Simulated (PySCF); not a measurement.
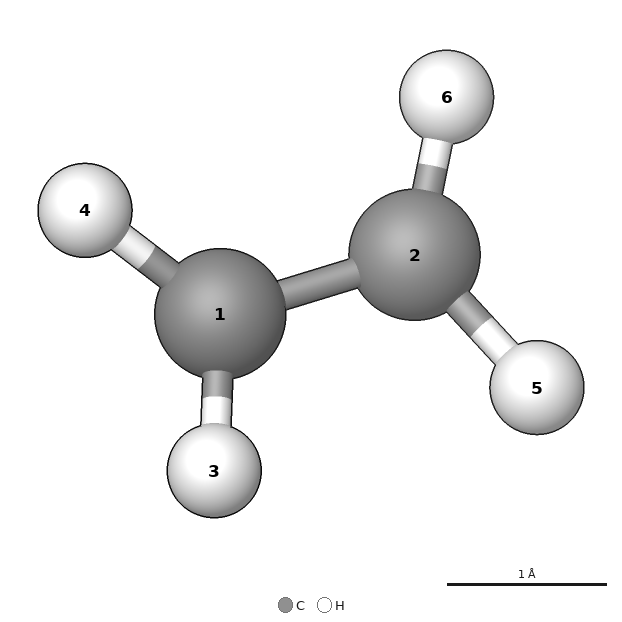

The view is orthographic, and the bar gives the scale. Geometry: a frame of a GFN2-xTB molecular-dynamics simulation, not a minimum.

Give an XYZ file in the frame of the picture: x to the right, y up, z towards the viewer, origin at the mean of the atomic positions.

```xyz
6
C2H4
C   -0.63  -0.16   0.06
C    0.60   0.22  -0.27
H   -0.66  -1.14   0.39
H   -1.48   0.50   0.28
H    1.37  -0.62  -0.11
H    0.80   1.21  -0.35
```

The PBE0/pcSseg-1 NMR shielding run behind this (6 atoms in its input) took 3.3 s of wall time on one thread (processor not recorded).
